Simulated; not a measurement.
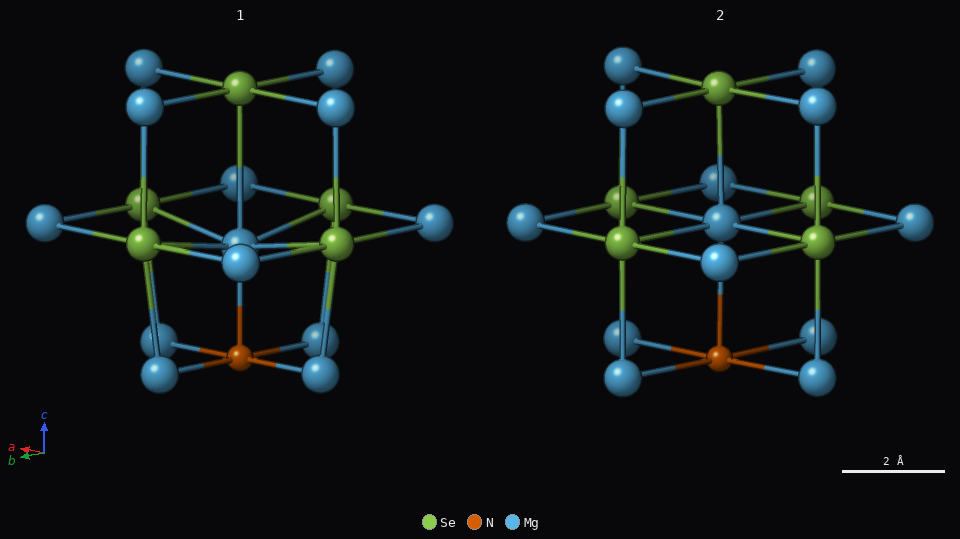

Two geometries of a defect cell of composition Se31NMg32, drawn at one scale. One is the start of a relaxation, the other its converged end. A ball-and-stick model of the atoms within 4.2 Å of the atom that moves most (axes of the cell of the calculation (origin shifted)), seen from a free direction.

The calculation used DFT, PBEsol, PAW, plane waves. Set-up: plane-wave cutoff 420 eV; k-point mesh 1 × 1 × 1; mesh shifted by (0.25, 0.25, 0.25); collinear spin; atoms relaxed in a fixed cell; force threshold 0.03 eV/Å; at most 80 steps.

Which one is relaxed?

Answer. Structure 1 is the relaxed one. The energy falls by 1.872 eV per cell of the calculation in 6 geometry steps. Largest force component: 1.1 eV/Å at the start, 0.014 eV/Å at the end. The atom that moves furthest is a Mg atom (0.50 Å roughly along −c). Largest moves by element: Mg 0.50 Å, Se 0.08 Å, N 0.02 Å. The cell stays as it was. Some distances before and after: Mg–N 2.752 → 2.240 Å, Mg–Se 2.710 → 3.203 Å, Mg–N 2.730 → 2.247 Å, Mg–N 2.722 → 2.260 Å. Bond angles that change, for instance: Se–Mg–Se 179.8° → 160.7°, Se–Mg–Se 177.9° → 160.7°, Se–Mg–Se 91.5° → 80.4°.

The PBEsol relaxation behind this (64 atoms in its input) took 18 s of wall time on one NVIDIA GB300 GPU, with 8 threads of Arm Neoverse V2. Command: `dft run in.yaml --threads 8 --pin off --max-ram 118750MiB --runs-dir r --events-out ev --progress --plain --backend cuda --devices 0,`. The host was shared, so the time is rough. The program was a development build.
